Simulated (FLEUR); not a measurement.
# 1 ML Ni on Ir(001), 3 substrate layers: from one collinear state to anisotropy, part 2 of 2

One state of 1 ML Ni on Ir(001), 3 substrate layers is converged without symmetry. Force theorems then give its anisotropy.

FLEUR MaX-R8.1; PBE; all-electron FLAPW film, Dirac cores, scalar-relativistic bands.

So far. Step 2 (Self-consistent state): After 84 cycles the largest moment stands at 0.397 μB.

### Step 5. Spin–orbit coupling, moments along z

Level of this step: PBE; all-electron FLAPW film, Dirac cores, scalar-relativistic bands with spin-orbit coupling (FLEUR).

Spin–orbit coupling ties the spins to the lattice and lets orbital moments form.

A new self-consistent run of the start ferro +, with the moments along z. The k list default-1 (kpts.xml, not shown) is a Γ-centred 31×31×1 mesh.

Input file inp.xml:

```
<?xml version="1.0" encoding="UTF-8" standalone="no"?>
<fleurInput fleurInputVersion="0.39">
   <comment>
      NiIr3
   </comment>
   <calculationSetup>
      <cutoffs Kmax="3.6" Gmax="10.8" GmaxXC="10.8" numbands="143"/>
      <scfLoop itmax="140" minDistance="0.00002" maxIterBroyd="15" imix="Anderson" alpha="0.03" precondParam="0.0" spinf="2.0" sdNocoIR="T"/>
      <coreElectrons ctail="T" frcor="F" kcrel="0" coretail_lmax="0"/>
      <xcFunctional name="pbe" relativisticCorrections="F"/>
      <magnetism jspins="2"/>
      <soc l_soc="T" theta="0.0" phi="0.0" spav="F"/>
      <expertModes spex="0" secvar="F"/>
      <geometryOptimization l_f="F" forcealpha="1.0" forcemix="BFGS" epsdisp="0.00001" epsforce="0.00001"/>
      <ldaU l_linMix="F" mixParam="0.05" spinf="1.0"/>
   </calculationSetup>
   <cell>
      <bzIntegration valenceElectrons="63.0" mode="hist" fermiSmearingEnergy="0.00183747">
         <kPointListSelection listName="default-1"/>
         <xi:include xmlns:xi="http://www.w3.org/2001/XInclude" href="kpts.xml"> </xi:include>
      </bzIntegration>
      <xi:include xmlns:xi="http://www.w3.org/2001/XInclude" href="sym.xml"> </xi:include>
      <filmLattice scale="1.0" dVac="16.02" dTilda="18.52">
         <bravaisMatrixFilm>
            <row-1>    5.1193965729178723     0.0000000000000000</row-1>
            <row-2>    0.0000000000000000     5.1193965729178723</row-2>
         </bravaisMatrixFilm>
         <vacuumEnergyParameters vacuum="1" spinUp="-.25" spinDown="-.25"/>
         <vacuumEnergyParameters vacuum="2" spinUp="-.25" spinDown="-.25"/>
      </filmLattice>
   </cell>
   <atomSpecies>
      <species name="Iridium (Ir)" element="Ir" atomicNumber="77">
         <mtSphere radius="2.33" gridPoints="771" logIncrement="0.017"/>
         <atomicCutoffs lmax="8" lnonsphr="6"/>
         <electronConfig flipSpins="F">
            <coreConfig>(1s1/2) (2s1/2) (2p1/2) (2p3/2) (3s1/2) (3p1/2) (3p3/2) (4s1/2) (3d3/2) (3d5/2) (4p1/2) (4p3/2) (5s1/2) (4d3/2) (4d5/2) (4f5/2) (4f7/2)</coreConfig>
            <valenceConfig>(5p1/2) (5p3/2) (6s1/2) (5d3/2) (5d5/2)</valenceConfig>
            <stateOccupation state="(5d3/2)" spinUp="1.400000" spinDown="1.400000"/>
            <stateOccupation state="(5d5/2)" spinUp="2.100000" spinDown="2.100000"/>
         </electronConfig>
         <energyParameters s="6" p="6" d="5" f="5"/>
         <lo type="SCLO" l="1" n="5" eDeriv="0"/>
      </species>
      <species name="Nickel (Ni1.001" element="Ni" atomicNumber="28">
         <mtSphere radius="2.33" gridPoints="771" logIncrement="0.016"/>
         <atomicCutoffs lmax="8" lnonsphr="6"/>
         <electronConfig flipSpins="F">
            <coreConfig>(1s1/2) (2s1/2) (2p1/2) (2p3/2)</coreConfig>
            <valenceConfig>(3s1/2) (3p1/2) (3p3/2) (4s1/2) (3d3/2) (3d5/2)</valenceConfig>
            <stateOccupation state="(3d3/2)" spinUp="1.6" spinDown="1.6"/>
            <stateOccupation state="(3d5/2)" spinUp="2.9005" spinDown="1.8995"/>
         </electronConfig>
         <energyParameters s="4" p="4" d="3" f="4"/>
         <lo type="SCLO" l="0" n="3" eDeriv="0"/>
         <lo type="SCLO" l="1" n="3" eDeriv="0"/>
      </species>
   </atomSpecies>
   <atomGroups>
      <atomGroup species="Iridium (Ir)">
         <filmPos label="                   1">.0000000000 .0000000000 -5.2803566465</filmPos>
         <force calculate="T" relaxXYZ="TTT"/>
      </atomGroup>
      <atomGroup species="Iridium (Ir)">
         <filmPos label="                   2">1.000/2.000 1.000/2.000 -1.6603777974</filmPos>
         <force calculate="T" relaxXYZ="TTT"/>
      </atomGroup>
      <atomGroup species="Iridium (Ir)">
         <filmPos label="                   3">.0000000000 .0000000000 1.9595637746</filmPos>
         <force calculate="T" relaxXYZ="TTT"/>
      </atomGroup>
      <atomGroup species="Nickel (Ni1.001">
         <filmPos label="                   4">1.000/2.000 1.000/2.000 5.2803566465</filmPos>
         <force calculate="T" relaxXYZ="TTT"/>
      </atomGroup>
   </atomGroups>
   <output dos="F" band="F" slice="F">
      <bandDOS minEnergy="-.5*Htr" maxEnergy="0.5*Htr" sigma="0.015" storeEVData="T"/>
      <plotting iplot="0" polar="F">
         <plot TwoD="T" vec1="  1.0  0.0  0.0" vec2="  0.0  1.0  0.0" vec3="  0.0  0.0  1.0" zero="  0.0  0.0 -0.5" file="plot"/>
      </plotting>
      <moessbauerParams electricFieldGradient="F" isomerShift="F" coreHyperfine="F" valenceHyperfine="F"/>
   </output>
</fleurInput>
```

Input file crystal.txt:

```
NiIr3
&input film=T cartesian=F /
2.70906800000  0.00000000000  0.00000000000
0.00000000000  2.70906800000  0.00000000000
0.00000000000  0.00000000000  1.00000000000
1.8897261246
1.0 1.0 1.0

4
77 0.00000000000  0.00000000000  -5.28035664653
77 0.50000000000  0.50000000000  -1.66037779742
77 0.00000000000  0.00000000000  1.95956377459
28 0.50000000000  0.50000000000  5.28035664653 : 1.001

&soc 0.0000000 0.0000000 /
&kpt div1=31 div2=31 div3=1 gamma=T /
```

Command:

```sh
OMP_NUM_THREADS=1 inpgen -f crystal.txt > inpgen.log  # inp.xml is then edited as shown
OMP_NUM_THREADS=1 mpirun -n 4 fleur_MPI > fleur.log
```

The program printed:

```text
[banner, memory and clock lines left out]
Welcome to FLEUR        (www.flapw.de)
      MaX-Release 8.1          (www.max-centre.eu)

 ========== k-point set info ==========
 Selected k-point list: default-1
 k-point list type: mesh
 0 x 0 x 0
 Number of k points: 244

 [... set-up left out ...]
 Iteration:     1   Distance:      13.61317650 me/bohr^3
 Iteration:     2   Distance:      17.70560541 me/bohr^3
 Iteration:     3   Distance:      18.46267886 me/bohr^3
 Iteration:     4   Distance:      24.01181679 me/bohr^3
 Iteration:     5   Distance:      11.17225557 me/bohr^3
 Iteration:     6   Distance:       8.71775855 me/bohr^3
 Iteration:     7   Distance:       7.86696207 me/bohr^3
 Iteration:     8   Distance:       4.93238504 me/bohr^3
 Iteration:     9   Distance:       7.70067557 me/bohr^3
 Iteration:    10   Distance:       5.34068698 me/bohr^3
[... 49 iterations left out ...]
 Iteration:    60   Distance:       0.00020394 me/bohr^3
 Iteration:    61   Distance:       0.00018035 me/bohr^3
 Iteration:    62   Distance:       0.00014760 me/bohr^3
 Iteration:    63   Distance:       0.00014571 me/bohr^3
 Iteration:    64   Distance:       0.00030496 me/bohr^3
 Iteration:    65   Distance:       0.00010363 me/bohr^3
 Iteration:    66   Distance:       0.00009908 me/bohr^3
 Iteration:    67   Distance:       0.00012709 me/bohr^3
 Iteration:    68   Distance:       0.00003548 me/bohr^3
 Iteration:    69   Distance:       0.00001275 me/bohr^3

 ********************************************************************
 Run finished successfully
 Stop message:
   all done
 ********************************************************************

--- out.xml (last complete iteration) ---
<iteration numberForCurrentRun="   69" overallNumber="   69">
         [... left out ...]
         <bandgap value="0.0006619615" units="eV"/>
         <sumValenceSingleParticleEnergies value="-69.3403966033" units="Htr"/>
         <FermiEnergy value="-0.1717491801" units="Htr"/>
         [... left out ...]
         <magneticMomentsInMTSpheres units="muBohr">
            <globalMagMoment atomType="1" vec="0.00000   0.00000   0.02404"/>
            <globalMagMoment atomType="2" vec="0.00000   0.00000   0.00565"/>
            <globalMagMoment atomType="3" vec="0.00000   0.00000   0.10497"/>
            <globalMagMoment atomType="4" vec="0.00000   0.00000   0.44040"/>
         </magneticMomentsInMTSpheres>
         <orbitalMomentsInMTSpheres units="muBohr">
            <globalMagMoment atomType="1" vec="0.00000   0.00000   0.00660"/>
            <globalMagMoment atomType="2" vec="0.00000   0.00000  -0.00439"/>
            <globalMagMoment atomType="3" vec="0.00000   0.00000   0.01501"/>
            <globalMagMoment atomType="4" vec="0.00000   0.00000   0.02938"/>
         </orbitalMomentsInMTSpheres>
         [... left out ...]
         <totalEnergy value="   -55095.2956903282" units="Htr">
            <sumOfEigenvalues value="   -33899.9198088155">
               <coreElectrons value="-33830.5794122122"/>
               <valenceElectrons value="-69.3403966033"/>
            </sumOfEigenvalues>
         [... left out ...]
            <freeEnergy value="-55095.2975750871"/>
            <extrapolationTo0K value="-55095.2966327077"/>
         </totalEnergy>
         <densityConvergence units="me/bohr^3">
            <chargeDensity spin="1" distance="0.0000072349"/>
            <chargeDensity spin="2" distance="0.0000092382"/>
            <overallChargeDensity distance="0.0000127468"/>
            <spinDensity distance="0.0000106252"/>
         </densityConvergence>
      </iteration>
```

It took 48 min on 4 MPI ranks of Arm Neoverse V1, shared host; peak memory 1.3 GiB.

Spin moment in the muffin-tin sphere by atom:

```tsv
atom	spin moment in the muffin-tin sphere (μB)
Ir1	0.024
Ir2	0.006
Ir3	0.105
Ni4	0.440
```

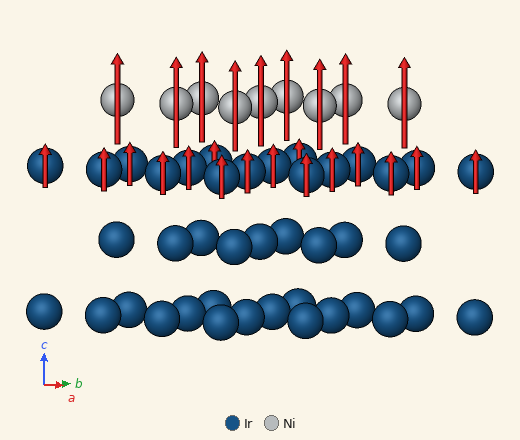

Spin moment in the muffin-tin sphere as arrows, the longest 0.440 μB. Up and down stand for the sign. Arrows give size and sign along the axis of quantisation, drawn up and down the page. Each arrow also spans its atom, so small moments look longer than they are. 3×3×1 cells are drawn. Some periodic images of atoms are drawn too.

Read from the output:

```
free energy                                                       : -1499219.4227 eV
program's band gap on this mesh (in a metal only a level spacing) : 6.62e-4 eV
magnetization                                                     : 0.5623 μB
final state                                                       : ferromagnetic
orbital moment along the spin                                     : 0.02938 μB
```

Orbital moment in the sphere, along the spin axis by atom:

```tsv
atom	orbital moment in the sphere, along the spin axis (μB)
Ir1	0.0066
Ir2	-0.0044
Ir3	0.0150
Ni4	0.0294
```

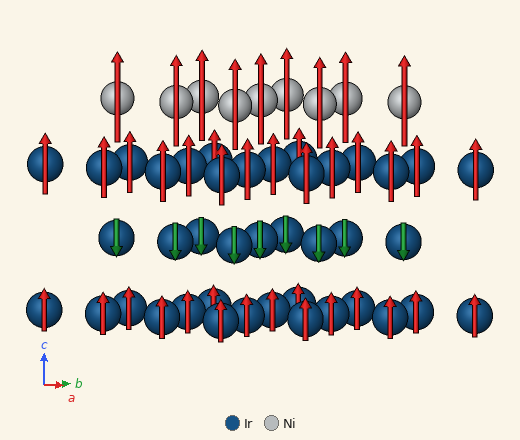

Orbital moment in the sphere, along the spin axis as arrows, the longest 0.0294 μB. Up and down stand for the sign. Arrows give size and sign along the axis of quantisation, drawn up and down the page. Each arrow also spans its atom, so small moments look longer than they are. The two directions have two colours. 3×3×1 cells are drawn. Some periodic images of atoms are drawn too.

### Step 6. What came out

| Item | Value |
| --- | --- |
| reference state | ferromagnetic |
| largest sphere moment | 0.397 μB |
| easy direction of those tried | z |
| energy along x less z, force theorem | 0.356 meV a primitive cell |
| orbital moment on the atom of largest spin, along its spin (spin–orbit run) | 0.0294 μB |

**Reading.** By the force theorem the moments prefer z; shape anisotropy is not in it, and in a film it favours the plane. The difference for the second direction goes from 0.32 meV (mesh 18×18×1, 143 states, 13 min of CPU time) to 0.36 meV (mesh 31×31×1, 143 states, 38 min). On the atom of largest spin the orbital moment is almost quenched. The state was typed, and no other order was converged beside it, so it need not be the ground state. A substrate of 3 unrelaxed layers is a model; thickness and relaxation can move these numbers.

[Logs and program files are shortened in this print: banners, set-up blocks, solver, clock and traceback lines can be left out without a mark of their own.]

[Logs are printed without paths, hosts, clocks, repeated set-up lines and the standing remarks that a program may print on its own settings, such as how far it seeks lower states.]

[Hosts, paths, dates, database ids (printed as entryN), source tags and the programs' standing remarks are cut or masked in the printed files.]

[Where a cell is said to come from a database of computed structures, the database is the Materials Project.]
